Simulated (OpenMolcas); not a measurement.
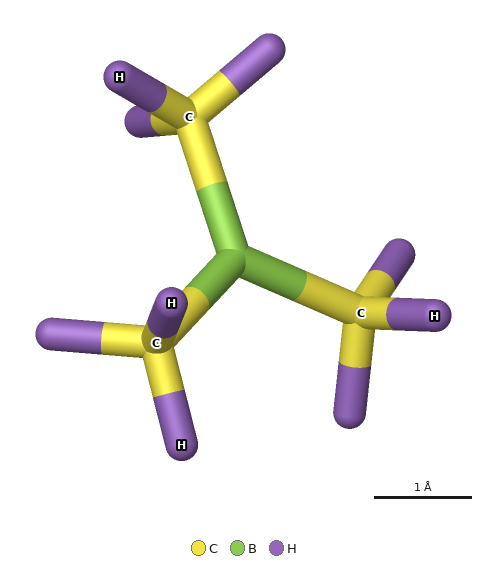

Fig. 1: The structure (stick view, seen at a tilt). Bond lengths as drawn: B–C 1.57 Å and C–H 1.09 to 1.10 Å.

# C3H9B: energy and gradient calculation (part 1 of 3)

System: C3H9B, SMILES CB(C)C.
Method: CASSCF/ANO-L-VDZP (OpenMolcas 26.06).

The geometry comes from this level: PBE0-D4/def2-TZVP.

Input file:
```
&gateway
coord
13
angstrom
C       -0.854410       1.203250      -0.526250
B        0.009670      -0.001820      -0.012960
C        1.025940       0.218020       1.160910
C       -0.157970      -1.424520      -0.651290
H       -1.389200       1.030580      -1.462480
H       -0.260570       2.119020      -0.618160
H       -1.603200       1.429680       0.246020
H        1.086650      -0.636310       1.841660
H        0.876090       1.133000       1.738570
H        2.022550       0.291940       0.699870
H       -0.238440      -1.389520      -1.742070
H       -1.123710      -1.821720      -0.305050
H        0.606590      -2.151600      -0.368790
basis=ANO-L-VDZP
group=NoSym
ricd
&seward
&rasscf
fileorb=$CurrDir/step2.RasOrb
spin=1
nactel=6 0 0
inactive=13
ras2=5
orblisting=Few
orbappear=Compact
&alaska
```

Hardware: 1 thread of Intel Xeon @ 2.50GHz (Skylake/Cascade Lake), 176 GiB of memory available, shared host.

Run as:
```bash
export MOLCAS_MEM=1860
pymolcas step8.input > step8.log
```

The program's output:
```
--- Start Module: gateway ---

                                              &GATEWAY

                       available to each process: 1.9 GB of memory, 1 thread

++    Symmetry information:
      ---------------------

                    Character Table for C1

                             E
                    a        1  x, y, xy, Rz, z, xz, Ry, yz, Rx, I
--

++    Basis set information:
      ----------------------

      Basis set label: C.ANO-L...3S2P1D.

      Electronic valence basis set:
      ------------------
      Associated Effective Charge   6.000000 au
      Associated Actual Charge      6.000000 au
      Nuclear Model: Point charge

      Shell  nPrim  nBasis  Cartesian Spherical Contaminant
         s      14       3        X
         p       9       2        X
         d       4       1                 X

      Basis set label: B.ANO-L...3S2P1D.

      Electronic valence basis set:
      ------------------
      Associated Effective Charge   5.000000 au
      Associated Actual Charge      5.000000 au
      Nuclear Model: Point charge

      Shell  nPrim  nBasis  Cartesian Spherical Contaminant
         s      14       3        X
         p       9       2        X
         d       4       1                 X

      Basis set label: C.ANO-L...3S2P1D.

      Electronic valence basis set:
      ------------------
      Associated Effective Charge   6.000000 au
      Associated Actual Charge      6.000000 au
      Nuclear Model: Point charge

      Shell  nPrim  nBasis  Cartesian Spherical Contaminant
         s      14       3        X
         p       9       2        X
         d       4       1                 X

      Basis set label: H.ANO-L...2S1P.

      Electronic valence basis set:
      ------------------
      Associated Effective Charge   1.000000 au
      Associated Actual Charge      1.000000 au
      Nuclear Model: Point charge

      Shell  nPrim  nBasis  Cartesian Spherical Contaminant
         s       8       2        X
         p       4       1        X
--

++    Molecular structure info:
      -------------------------

                    ************************************************
                    **** Cartesian Coordinates / bohr, angstrom ****
                    ************************************************

     Center  Label                x              y              z                     x              y              z
        1      C1              -1.614601       2.273813      -0.994468             -0.854410       1.203250      -0.526250
        2      B2               0.018274      -0.003439      -0.024491              0.009670      -0.001820      -0.012960
        3      C3               1.938746       0.411998       2.193802              1.025940       0.218020       1.160910
        4      C4              -0.298520      -2.691953      -1.230760             -0.157970      -1.424520      -0.651290
        5      H5              -2.625208       1.947514      -2.763687             -1.389200       1.030580      -1.462480
        6      H6              -0.492406       4.004367      -1.168153             -0.260570       2.119020      -0.618160
        7      H7              -3.029609       2.701704       0.464910             -1.603200       1.429680       0.246020
        8      H8               2.053471      -1.202452       3.480233              1.086650      -0.636310       1.841660
        9      H9               1.655570       2.141060       3.285421              0.876090       1.133000       1.738570
       10      H10              3.822066       0.551687       1.322563              2.022550       0.291940       0.699870
       11      H11             -0.450586      -2.625812      -3.292035             -0.238440      -1.389520      -1.742070
       12      H12             -2.123504      -3.442552      -0.576461             -1.123710      -1.821720      -0.305050
       13      H13              1.146289      -4.065935      -0.696912              0.606590      -2.151600      -0.368790

                    ***************************************
                    *    InterNuclear Distances / bohr    *
                    ***************************************

               1 C1            2 B2            3 C3            4 C4            5 H5            6 H6
    1 C1       0.000000
    2 B2       2.965302        0.000000
    3 C3       5.124226        2.963380        0.000000
    4 C4       5.142638        2.963705        5.134928        0.000000
    5 H5       2.063475        4.277547        6.911163        5.411838        0.000000
    6 H6       2.069857        4.198961        5.488019        6.699419        3.365296        0.000000
    7 H7       2.077288        4.104498        5.737278        6.278987        3.340087        3.286522
    8 H8       6.749972        4.226434        2.067490        5.472104        8.414205        7.429667
    9 H9       5.387866        4.270262        2.064334        6.897272        7.413112        5.283942
   10 H10      6.155623        4.073273        2.079775        5.832656        7.759710        6.061298
   11 H11      5.535347        4.215865        6.710559        2.067935        5.091507        6.962177
   12 H12      5.754176        4.088934        6.247702        2.078960        5.838533        7.646384
   13 H13      6.921232        4.269477        5.388515        2.064048        7.393058        8.248464

               7 H7            8 H8            9 H9           10 H10          11 H11          12 H12
    7 H7       0.000000
    8 H8       7.083241        0.000000
    9 H9       5.497318        3.372735        0.000000
   10 H10      7.232122        3.295523        3.327555        0.000000
   11 H11      7.010594        7.359339        8.391775        7.046032        0.000000
   12 H12      6.297409        6.238745        7.769958        7.410130        3.292425        0.000000
   13 H13      8.036721        5.145003        7.392234        5.706180        3.370256        3.330865

              13 H13
   13 H13      0.000000

                    *******************************************
                    *    InterNuclear Distances / angstrom    *
                    *******************************************

               1 C1            2 B2            3 C3            4 C4            5 H5            6 H6
    1 C1       0.000000
    2 B2       1.569170        0.000000
    3 C3       2.711624        1.568153        0.000000
    4 C4       2.721367        1.568325        2.717287        0.000000
    5 H5       1.091944        2.263580        3.657230        2.863821        0.000000
    6 H6       1.095321        2.221994        2.904135        3.545180        1.780838        0.000000
    7 H7       1.099253        2.172007        3.036037        3.322697        1.767498        1.739153
    8 H8       3.571931        2.236533        1.094069        2.895713        4.452606        3.931610
    9 H9       2.851136        2.259725        1.092399        3.649879        3.922850        2.796142
   10 H10      3.257415        2.155483        1.100570        3.086509        4.106262        3.207501
   11 H11      2.929180        2.230940        3.551075        1.094304        2.694309        3.684225
   12 H12      3.044979        2.163771        3.306142        1.100138        3.089619        4.046292
   13 H13      3.662558        2.259310        2.851480        1.092247        3.912238        4.364899

               7 H7            8 H8            9 H9           10 H10          11 H11          12 H12
    7 H7       0.000000
    8 H8       3.748290        0.000000
    9 H9       2.909055        1.784775        0.000000
   10 H10      3.827074        1.743916        1.760866        0.000000
   11 H11      3.709846        3.894395        4.440736        3.728600        0.000000
   12 H12      3.332445        3.301402        4.111685        3.921272        1.742276        0.000000
   13 H13      4.252850        2.722618        3.911802        3.019580        1.783463        1.762618

              13 H13
   13 H13      0.000000

                    **************************************
                    *    Valence Bond Angles / degree    *
                    **************************************
                          Atom centers                 Phi
                      2 B2       1 C1       5 H5       115.39
                      2 B2       1 C1       6 H6       111.78
                      2 B2       1 C1       7 H7       107.67
                      5 H5       1 C1       6 H6       109.01
                      5 H5       1 C1       7 H7       107.54
                      6 H6       1 C1       7 H7       104.84
                      1 C1       2 B2       3 C3       119.61
                      1 C1       2 B2       4 C4       120.31
                      3 C3       2 B2       4 C4       120.07
                      2 B2       3 C3       8 H8       113.10
                      2 B2       3 C3       9 H9       115.11
                      2 B2       3 C3      10 H10      106.42
                      8 H8       3 C3       9 H9       109.43
                      8 H8       3 C3      10 H10      105.24
                      9 H9       3 C3      10 H10      106.83
                      2 B2       4 C4      11 H11      112.62
                      2 B2       4 C4      12 H12      107.05
                      2 B2       4 C4      13 H13      115.07
                     11 H11      4 C4      12 H12      105.11
                     11 H11      4 C4      13 H13      109.30
                     12 H12      4 C4      13 H13      107.02

           ***************************************************************
           *              Valence Dihedral Angles / degree               *
           ***************************************************************
                    Atom centers                       Phi1     Phi2     Theta
           3 C3       2 B2       1 C1       5 H5        119.61   115.39   168.45
           3 C3       2 B2       1 C1       6 H6        119.61   111.78    43.15
           3 C3       2 B2       1 C1       7 H7        119.61   107.67   -71.47
           4 C4       2 B2       1 C1       5 H5        120.31   115.39   -12.62
           4 C4       2 B2       1 C1       6 H6        120.31   111.78  -137.92
           4 C4       2 B2       1 C1       7 H7        120.31   107.67   107.46
           1 C1       2 B2       3 C3       8 H8        119.61   113.10   143.15
           1 C1       2 B2       3 C3       9 H9        119.61   115.11    16.34
           1 C1       2 B2       3 C3      10 H10       119.61   106.42  -101.79
           4 C4       2 B2       3 C3       8 H8        120.07   113.10   -35.78
           4 C4       2 B2       3 C3       9 H9        120.07   115.11  -162.60
           4 C4       2 B2       3 C3      10 H10       120.07   106.42    79.28
           1 C1       2 B2       4 C4      11 H11       120.31   112.62    42.75
           1 C1       2 B2       4 C4      12 H12       120.31   107.05   -72.28
           1 C1       2 B2       4 C4      13 H13       120.31   115.07   168.93
           3 C3       2 B2       4 C4      11 H11       120.07   112.62  -138.32
           3 C3       2 B2       4 C4      12 H12       120.07   107.05   106.64
           3 C3       2 B2       4 C4      13 H13       120.07   115.07   -12.14
--

            Nuclear Potential Energy            112.80745226 au

--- Stop Module: gateway /rc=_RC_ALL_IS_WELL_ ---
--- Module gateway spent 1 second ---

--- Start Module: seward ---

                                              &SEWARD

                       available to each process: 1.9 GB of memory, 1 thread

               SEWARD will generate:
                  Multipole Moment integrals up to order  2
                  Kinetic Energy integrals
                  Nuclear Attraction integrals (point charge)
                  One-Electron Hamiltonian integrals
                  Velocity integrals
                  Orbital angular momentum around (  0.0083  -0.0018  -0.0105 )
                  Velocity quadrupole around (  0.0083  -0.0018  -0.0105 )
                  RI decomposed two-electron repulsion integrals stored Cholesky style
                   - acCD auxiliary basis
                   - CD Threshold:   1.00E-04

                   Integrals are discarded if absolute value <: 1.00E-14
                   Integral cutoff threshold is set to       <: 1.00E-16

            Nuclear Potential Energy            112.80745226 au

      Basis set specifications :
      Symmetry species         a
      Basis functions          101

--- Stop Module: seward /rc=_RC_ALL_IS_WELL_ ---
--- Module seward spent 3 seconds ---

--- Start Module: rasscf ---

                                              &RASSCF

                       available to each process: 1.9 GB of memory, 1 thread

      Header of the ONEINT file:
      --------------------------

      OrdInt status: non-squared

      Cartesian coordinates in angstrom:
      -----------------------------------------------------
      No.  Label        X            Y            Z
      -----------------------------------------------------
       1   C1        -0.85441000   1.20325000  -0.52625000
       2   B2         0.00967000  -0.00182000  -0.01296000
       3   C3         1.02594000   0.21802000   1.16091000
       4   C4        -0.15797000  -1.42452000  -0.65129000
       5   H5        -1.38920000   1.03058000  -1.46248000
       6   H6        -0.26057000   2.11902000  -0.61816000
       7   H7        -1.60320000   1.42968000   0.24602000
       8   H8         1.08665000  -0.63631000   1.84166000
       9   H9         0.87609000   1.13300000   1.73857000
      10   H10        2.02255000   0.29194000   0.69987000
      11   H11       -0.23844000  -1.38952000  -1.74207000
      12   H12       -1.12371000  -1.82172000  -0.30505000
      13   H13        0.60659000  -2.15160000  -0.36879000
      -----------------------------------------------------
      Nuclear repulsion energy =  112.80745226

++    Wave function specifications:
      -----------------------------

      Number of closed shell electrons          26
      Number of electrons in active shells       6
      Max number of holes in RAS1 space          0
      Max nr of electrons in RAS3 space          0
      Number of inactive orbitals               13
      Number of active orbitals                  5
      Number of secondary orbitals              83
      Spin quantum number                      0.0
      State symmetry                             1
--

++    Orbital specifications:
      -----------------------

      Symmetry species                           1
                                                 a
      Frozen orbitals                            0
      Inactive orbitals                         13
      Active orbitals                            5
      RAS1 orbitals                              0
      RAS2 orbitals                              5
      RAS3 orbitals                              0
      Secondary orbitals                        83
      Deleted orbitals                           0
      Number of basis functions                101
--

++    CI expansion specifications:
      ----------------------------

      Number of CSFs                            50
      Number of spin combinations               55
      Number of determinants                   100
      Number of root(s) required                 1
      Root chosen for geometry opt.              1
      CI root used                               1

      highest root included in the CI            1
      max. size of the explicit Hamiltonian     50
--

++    Optimization specifications:
      ----------------------------

      RASSCF algorithm: LK RI/DF
      Maximum number of macro iterations       200
      Maximum number of SX iterations          100
      Threshold for RASSCF energy            1.000E-08
      Threshold for max MO rotation          1.000E-01
      Threshold for max BLB element          1.000E-04
      Level shift parameter                  5.000E-01
      Make Quasi-Newton update
--

      The MO-coefficients are taken from the file:
      step2.RasOrb
      Title: RASSCF average (pseudo-natural) orbitals

      Total molecular charge    0.00

      ************************************************************************************************************************
      *                                            Wave function control section                                             *
      ************************************************************************************************************************

                                         RASSCF iterations: Energy and convergence statistics
                                         ----------------------------------------------------

          iter iter root      energy       change     param      element    value   shift minimum  type update hh:mm:ss
 Nr of preliminary CI iterations:   1
        1   1    4    1  -143.61255289    0.00E+00  -5.01E-05    9  23 1  2.38E-06   0.00   0.00    SX    NO    0:00:00
        2   1    4    1  -143.61255289   -2.30E-10  -2.96E-05    9  23 1  1.13E-06   0.00   0.00    SX    NO    0:00:00
        3   1    3    1  -143.61255289   -7.85E-11   1.95E-05   14  97 1 -3.24E-07   0.00   0.00    SX    NO    0:00:00
        4   1    3    1  -143.61255289   -3.60E-11   1.79E-05   14  97 1 -2.24E-07   0.00   0.00    SX    NO    0:00:00
      Convergence after  4 iterations
        5   1    3    1  -143.61255289   -1.87E-11   1.79E-05   16  23 1  1.66E-07   0.00   0.00    SX    NO    0:00:00

      ************************************************************************************************************************
                                                      Wave function printout:
                       occupation of active orbitals, and spin coupling of open shells (u,d: Spin up or down)
      ************************************************************************************************************************

      Note: transformation to natural orbitals
      has been made, which may change the order of the CSFs.
```

Run time: the OpenMolcas run behind this (13 atoms in its input) needed 22 s of wall time on one thread of Intel Xeon Platinum 8259CL (Skylake/Cascade Lake). The machine was shared with other jobs, which can slow a run.
